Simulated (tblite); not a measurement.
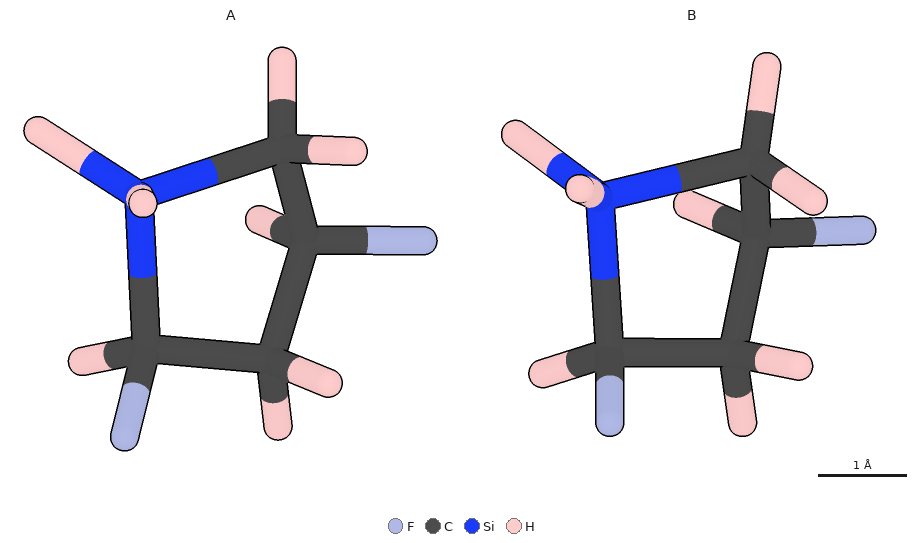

Two geometries of C4H8F2Si, drawn at one scale. One is the start of a relaxation, the other its converged end. A stick model, seen at a tilt.

Level of theory: tblite 0.8.0, GFN2-xTB geometry optimisation, gas phase. 

Which one is relaxed?

Structure A is the relaxed one. Over 67 geometry steps the energy falls by 51.0 kJ/mol. The largest move after the best rigid fit is that of an H atom, 0.59 Å. By element the largest moves are H 0.59 Å, F 0.45 Å, C 0.23 Å, Si 0.16 Å. Among the contacts that change: C–Si 1.887 → 1.932 Å, C–Si 1.883 → 1.905 Å, C–C 1.506 → 1.526 Å, C–H 1.117 → 1.098 Å. Among the angles between lasting bonds that change: F–C–H 115.0° → 105.0°, H–C–H 116.1° → 107.0°, C–C–C 101.0° → 109.2°. Groups turn about C–Si by about 25°, C–C by about 20°. The run took 0.67 s on 1 thread of Arm Neoverse N1, on a shared host.
